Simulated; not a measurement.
# ClF₂GeH₃Si with the probe H2O: a probe moved round a molecule, part 2 of 2

How does the energy of ClF₂GeH₃Si (SMILES [F][Ge]([F])([SiH3])[Cl]) with the probe H2O change over two coordinates at once? A grid of runs gives the map.

RKS PBE-D4/def2-SVPD. The steps go on from the part before.

## Step 5: Grid point (−2.34 Å, 3.12 Å)

input.yaml reads:

```yaml
crystal:
  periodic: [false, false, false]
  atoms:
    - { symbol: F, position_ang: [-0.404289, -1.067491, -1.389587] }
    - { symbol: Ge, position_ang: [-0.013135, -0.050324, -1.4e-05] }
    - { symbol: F, position_ang: [-0.404262, -1.067305, 1.389707] }
    - { symbol: Si, position_ang: [2.290309, 0.623955, -3.9e-05] }
    - { symbol: Cl, position_ang: [-1.468623, 1.561164, -6.8e-05] }
    - { symbol: H, position_ang: [2.499014, 1.432097, -1.242373] }
    - { symbol: H, position_ang: [3.110017, -0.628481, 0.003783] }
    - { symbol: H, position_ang: [2.497141, 1.438444, 1.238476] }
    - { symbol: H, position_ang: [-2.34, 3.12, 3.89] }
    - { symbol: O, position_ang: [-2.34, 3.12, 4.862107] }
    - { symbol: H, position_ang: [-1.39858, 3.12, 5.10445] }
basis:
  gaussian: { orbitals: def2-SVPD }
hamiltonian:
  xc: pbe
  dispersion: d4
output:
  forces: true
```

Run with:

```sh
$ dft run input.yaml --threads 1 --pin off --max-ram 2560MiB --backend cpu --events-out ev --progress --plain --runs-dir out
```

Log:

```text
Warning: RAYON_NUM_THREADS=1 ignored (pool sized by the plan → 1); use --threads N
Engine: dft, aarch64-unknown-linux-gnu
Functional definition: PBE
  parameter kappa = 0.804
  parameter beta = 0.06672455060314922
  exchange = pbe_x(kappa = kappa, mu = beta*pi^2/3)
  correlation = pbe_c(beta = beta)
1788 factors; their error is unknown
mean field evaluation 1: about -84430.2199 eV, gradient 7.9e1 eV
mean field evaluation 2: about -84308.1598 eV, gradient 2.2e2 eV
mean field evaluation 4: about -84440.3325 eV, gradient 1.3e1 eV
mean field evaluation 8: about -84440.6312 eV, gradient 2.3e-1 eV
mean field evaluation 16: about -84440.5736 eV, gradient 1.7e-3 eV
mean field -84440.57355259 eV, -3103.1338421812 hartree, gradient 6.9e-5 eV, S^2 0.000000; 0 other end points of the search recorded, 0 dependent functions left out
the calculation of the forces begins
reference -84440.57362251 eV, -3103.1338447508 hartree; 47, 47 occupied and 151, 151 virtual orbitals, 1788 factors
Total energy: -84440.78769571 eV, -3103.1417117956 hartree
Atom 0 at    -0.404289    -1.067491    -1.389587 Å, force    -0.000155     0.018864     0.013435 eV/Å
Atom 1 at    -0.013135    -0.050324    -0.000014 Å, force     0.021838    -0.062277    -0.004373 eV/Å
Atom 2 at    -0.404262    -1.067305     1.389707 Å, force     0.001704     0.019538    -0.006759 eV/Å
Atom 3 at     2.290309     0.623955    -0.000039 Å, force     0.008988    -0.001920    -0.010374 eV/Å
Atom 4 at    -1.468623     1.561164    -0.000068 Å, force    -0.024427     0.033154     0.016371 eV/Å
Atom 5 at     2.499014     1.432097    -1.242373 Å, force    -0.002390     0.001912     0.002701 eV/Å
Atom 6 at     3.110017    -0.628481     0.003783 Å, force    -0.004285     0.000668     0.002904 eV/Å
Atom 7 at     2.497141     1.438444     1.238476 Å, force    -0.001367     0.001557     0.002231 eV/Å
Atom 8 at    -2.340000     3.120000     3.890000 Å, force    -0.005536    -0.025130    -0.023480 eV/Å
Atom 9 at    -2.340000     3.120000     4.862107 Å, force     0.011947     0.021635     0.007885 eV/Å
Atom 10 at    -1.398580     3.120000     5.104450 Å, force    -0.006316    -0.008001    -0.000541 eV/Å
Dipole moment:     1.071402     0.331537    -0.255029 e Å
```

Run time: 13 s. Hardware: 1 thread of Arm Neoverse V2, shared host; peak memory 0.29 GiB.

That is −92 cm⁻¹ from the zero.

## Step 6: Grid point (−0.78 Å, −1.56 Å)

Changes to input.yaml since step 5:

```diff
@@ -11,5 +11,5 @@
     - { symbol: H, position_ang: [2.497141, 1.438444, 1.238476] }
-    - { symbol: H, position_ang: [-2.34, 3.12, 3.89] }
-    - { symbol: O, position_ang: [-2.34, 3.12, 4.862107] }
-    - { symbol: H, position_ang: [-1.39858, 3.12, 5.10445] }
+    - { symbol: H, position_ang: [-0.78, -1.56, 3.89] }
+    - { symbol: O, position_ang: [-0.78, -1.56, 4.862107] }
+    - { symbol: H, position_ang: [0.16142, -1.56, 5.10445] }
 basis:
```

Run with:

```sh
$ dft run input.yaml --threads 1 --pin off --max-ram 2560MiB --backend cpu --events-out ev --progress --plain --runs-dir out
```

Log:

```text
Warning: RAYON_NUM_THREADS=1 ignored (pool sized by the plan → 1); use --threads N
[... 6 set-up lines as earlier in the session ...]
1788 factors; their error is unknown
mean field evaluation 1: about -84430.4128 eV, gradient 7.9e1 eV
mean field evaluation 2: about -84310.0965 eV, gradient 2.2e2 eV
mean field evaluation 4: about -84440.3703 eV, gradient 1.4e1 eV
mean field evaluation 8: about -84440.7134 eV, gradient 2.5e-1 eV
mean field evaluation 16: about -84440.6538 eV, gradient 2.0e-3 eV
mean field -84440.65378649 eV, -3103.1367907228 hartree, gradient 3.7e-5 eV, S^2 0.000000; 0 other end points of the search recorded, 0 dependent functions left out
the calculation of the forces begins
reference -84440.65385271 eV, -3103.1367931561 hartree; 47, 47 occupied and 151, 151 virtual orbitals, 1788 factors
Total energy: -84440.87647895 eV, -3103.1449745196 hartree
Atom 0 at    -0.404289    -1.067491    -1.389587 Å, force     0.006036     0.002130     0.053183 eV/Å
Atom 1 at    -0.013135    -0.050324    -0.000014 Å, force    -0.008360     0.133402    -0.165424 eV/Å
Atom 2 at    -0.404262    -1.067305     1.389707 Å, force    -0.037582    -0.109232     0.179907 eV/Å
Atom 3 at     2.290309     0.623955    -0.000039 Å, force     0.024528     0.007009     0.001445 eV/Å
Atom 4 at    -1.468623     1.561164    -0.000068 Å, force     0.028289    -0.041924     0.010903 eV/Å
Atom 5 at     2.499014     1.432097    -1.242373 Å, force    -0.011182    -0.004971     0.001756 eV/Å
Atom 6 at     3.110017    -0.628481     0.003783 Å, force    -0.002744    -0.003472     0.002145 eV/Å
Atom 7 at     2.497141     1.438444     1.238476 Å, force    -0.004818    -0.003455     0.002906 eV/Å
Atom 8 at    -0.780000    -1.560000     3.890000 Å, force     0.002822     0.027287    -0.137527 eV/Å
Atom 9 at    -0.780000    -1.560000     4.862107 Å, force     0.023161     0.001813     0.064774 eV/Å
Atom 10 at     0.161420    -1.560000     5.104450 Å, force    -0.020151    -0.008588    -0.014069 eV/Å
Dipole moment:     1.063816     0.392243    -0.301629 e Å
```

Wall time 13 s (1 thread of Arm Neoverse V2, shared host); peak memory 0.29 GiB.

That is −808 cm⁻¹ from the zero.

## Step 7: Point (1.56 Å, −0.78 Å)

Changes to input.yaml since step 6:

```diff
@@ -11,5 +11,5 @@
     - { symbol: H, position_ang: [2.497141, 1.438444, 1.238476] }
-    - { symbol: H, position_ang: [-0.78, -1.56, 3.89] }
-    - { symbol: O, position_ang: [-0.78, -1.56, 4.862107] }
-    - { symbol: H, position_ang: [0.16142, -1.56, 5.10445] }
+    - { symbol: H, position_ang: [1.56, -0.78, 3.89] }
+    - { symbol: O, position_ang: [1.56, -0.78, 4.862107] }
+    - { symbol: H, position_ang: [2.50142, -0.78, 5.10445] }
 basis:
```

Run with:

```sh
$ dft run input.yaml --threads 1 --pin off --max-ram 2560MiB --backend cpu --events-out ev --progress --plain --runs-dir out
```

Log:

```text
Warning: RAYON_NUM_THREADS=1 ignored (pool sized by the plan → 1); use --threads N
[... 6 set-up lines as earlier in the session ...]
1788 factors; their error is unknown
mean field evaluation 1: about -84430.2077 eV, gradient 7.9e1 eV
mean field evaluation 2: about -84307.2421 eV, gradient 2.2e2 eV
mean field evaluation 4: about -84440.2573 eV, gradient 1.4e1 eV
mean field evaluation 8: about -84440.6301 eV, gradient 2.1e-1 eV
mean field evaluation 16: about -84440.5716 eV, gradient 1.6e-3 eV
mean field -84440.57155059 eV, -3103.1337686092 hartree, gradient 4.6e-5 eV, S^2 0.000000; 0 other end points of the search recorded, 0 dependent functions left out
the calculation of the forces begins
reference -84440.57161584 eV, -3103.1337710071 hartree; 47, 47 occupied and 151, 151 virtual orbitals, 1788 factors
Total energy: -84440.79466661 eV, -3103.1419679715 hartree
Atom 0 at    -0.404289    -1.067491    -1.389587 Å, force     0.016827     0.007655     0.021388 eV/Å
Atom 1 at    -0.013135    -0.050324    -0.000014 Å, force    -0.066949     0.046795    -0.059771 eV/Å
Atom 2 at    -0.404262    -1.067305     1.389707 Å, force     0.052884    -0.014906     0.061284 eV/Å
Atom 3 at     2.290309     0.623955    -0.000039 Å, force    -0.011719     0.009054    -0.028595 eV/Å
Atom 4 at    -1.468623     1.561164    -0.000068 Å, force     0.035355    -0.028207     0.003617 eV/Å
Atom 5 at     2.499014     1.432097    -1.242373 Å, force     0.002176    -0.001208     0.005588 eV/Å
Atom 6 at     3.110017    -0.628481     0.003783 Å, force     0.006465    -0.006350     0.006063 eV/Å
Atom 7 at     2.497141     1.438444     1.238476 Å, force     0.004085    -0.001771     0.016755 eV/Å
Atom 8 at     1.560000    -0.780000     3.890000 Å, force    -0.081518    -0.040383    -0.024915 eV/Å
Atom 9 at     1.560000    -0.780000     4.862107 Å, force     0.041165     0.037543    -0.013803 eV/Å
Atom 10 at     2.501420    -0.780000     5.104450 Å, force     0.001229    -0.008223     0.012389 eV/Å
Dipole moment:     1.026832     0.367388    -0.258736 e Å
```

Run time: 12 s. Hardware: 1 thread of Arm Neoverse V2, shared host; peak memory 0.29 GiB.

Energy on the map's scale: −148 cm⁻¹.

## Step 8: All points together

117 points were computed. Energies in cm⁻¹, from molecule and probe far apart, each relaxed in its own basis (no counterpoise correction):

```
y of the probe's H atom (Å) ↓, x of the probe's H atom (Å) →  −4.68  −3.90  −3.12  −2.34  −1.56  −0.78  0.00  0.78  1.56  2.34  3.12  3.90  4.68
                                                        3.12    −59    −70    −83    −92    −79    −38    17    57    65    55    53    59    61
                                                        2.34    −91   −116   −148   −169   −154    −95   −13    46    54    33    31    51    63
                                                        1.56   −125   −164   −214   −249   −238   −170   −65    22    46    32    33    56    69
                                                        0.78   −155   −209   −276   −338   −362   −318  −201   −63    22    49    61    70    75
                                                        0.00   −178   −244   −333   −445   −546   −573  −464  −250   −55    48    78    81    78
                                                       −0.78   −189   −265   −374   −530   −703   −808  −728  −448  −148    25    79    85    78
                                                       −1.56   −186   −260   −369   −525   −701   −808  −736  −469  −176     3    68    80    74
                                                       −2.34   −167   −227   −312   −425   −547   −606  −532  −339  −132     0    57    72    68
                                                       −3.12   −138   −179   −231   −292   −349   −363  −301  −182   −64    17    55    66    62
```

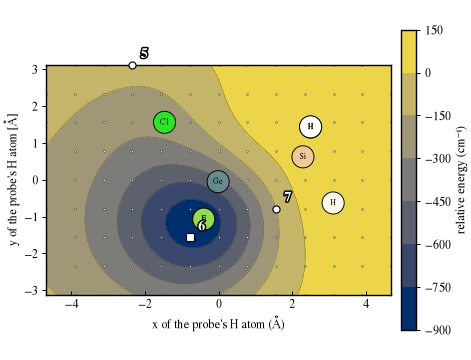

The map; numbers mark the steps of this session that print a point's run. The picture shows filled contours, dots at the grid points, labelled circles for the molecule's atoms, projected on the plane.

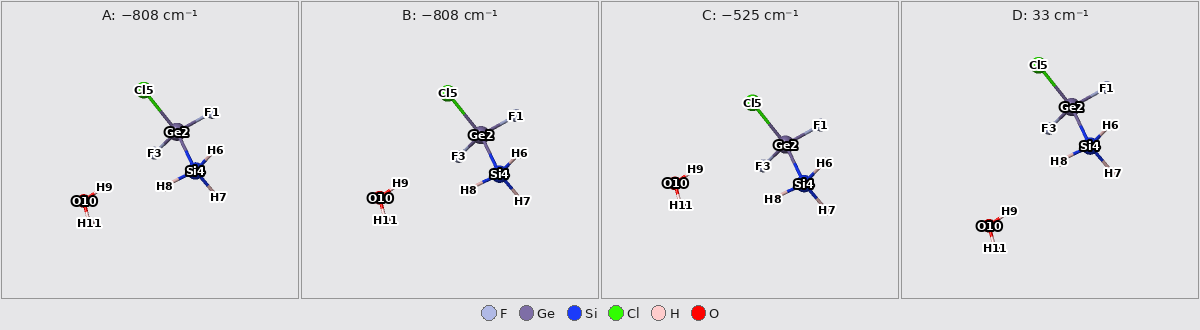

Structures on the grid, at one scale: A at (−0.78 Å, −1.56 Å); B at (−0.78 Å, −0.78 Å); C at (−2.34 Å, −1.56 Å); D at (3.12 Å, 1.56 Å).

On the same grid, charge on the probe (e):

| y of the probe's H atom (Å) ↓, x of the probe's H atom (Å) → | −4.68 | −3.90 | −3.12 | −2.34 | −1.56 | −0.78 | 0.00 | 0.78 | 1.56 | 2.34 | 3.12 | 3.90 | 4.68 |
| --- | --- | --- | --- | --- | --- | --- | --- | --- | --- | --- | --- | --- | --- |
| 3.12 | 0.000 | 0.000 | 0.000 | −0.001 | −0.002 | −0.002 | −0.001 | −0.001 | −0.001 | −0.002 | −0.002 | −0.001 | −0.001 |
| 2.34 | 0.000 | 0.000 | −0.001 | −0.003 | −0.003 | −0.003 | −0.002 | −0.001 | −0.002 | −0.003 | −0.003 | −0.002 | −0.001 |
| 1.56 | 0.000 | 0.000 | −0.001 | −0.003 | −0.004 | −0.004 | −0.003 | −0.001 | −0.002 | −0.005 | −0.005 | −0.003 | −0.002 |
| 0.78 | 0.000 | 0.000 | 0.000 | −0.002 | −0.004 | −0.005 | −0.004 | −0.001 | −0.001 | −0.004 | −0.005 | −0.003 | −0.002 |
| 0.00 | 0.000 | 0.001 | 0.001 | −0.001 | −0.005 | −0.009 | −0.007 | −0.002 | −0.001 | −0.002 | −0.003 | −0.002 | −0.001 |
| −0.78 | 0.000 | 0.001 | 0.002 | 0.000 | −0.006 | −0.013 | −0.014 | −0.007 | −0.001 | −0.001 | −0.002 | −0.002 | −0.001 |
| −1.56 | 0.000 | 0.001 | 0.002 | 0.001 | −0.004 | −0.008 | −0.010 | −0.007 | −0.002 | −0.001 | −0.001 | −0.001 | −0.001 |
| −2.34 | 0.000 | 0.000 | 0.001 | 0.001 | −0.002 | −0.004 | −0.004 | −0.002 | 0.000 | 0.000 | −0.001 | −0.001 | 0.000 |
| −3.12 | 0.000 | 0.000 | 0.000 | 0.000 | −0.001 | −0.001 | 0.000 | 0.001 | 0.001 | 0.000 | 0.000 | 0.000 | 0.000 |

## Step 9: What came out

What follows sums up all 2 parts.

| quantity | value |
| --- | --- |
| lowest point | (−0.78 Å, −1.56 Å), −808 cm⁻¹ |
| highest computed point | (3.90 Å, −0.78 Å), 893 cm⁻¹ above the lowest |
| charge on the probe (e) | −0.014 at (0.00 Å, −0.78 Å) to 0.002 at (−3.12 Å, −1.56 Å); −0.008 at the lowest point |
| time for the whole task | 29 min on 1 thread, shared host |

The lowest computed point is at (−0.78 Å, −1.56 Å), −808 cm⁻¹ from molecule and probe far apart, each relaxed in its own basis (no counterpoise correction). The grid is coarse, so the lowest point of the scanned range may lie between grid points; coordinates that were held can hide deeper minima. The highest computed point, (3.90 Å, −0.78 Å), lies 893 cm⁻¹ above the lowest. Near the minimum the curvatures are about 0.043 and 0.055 eV/Å² along the soft and the stiff direction. No counterpoise correction was made, so wells between separate parts tend to come out somewhat too deep.
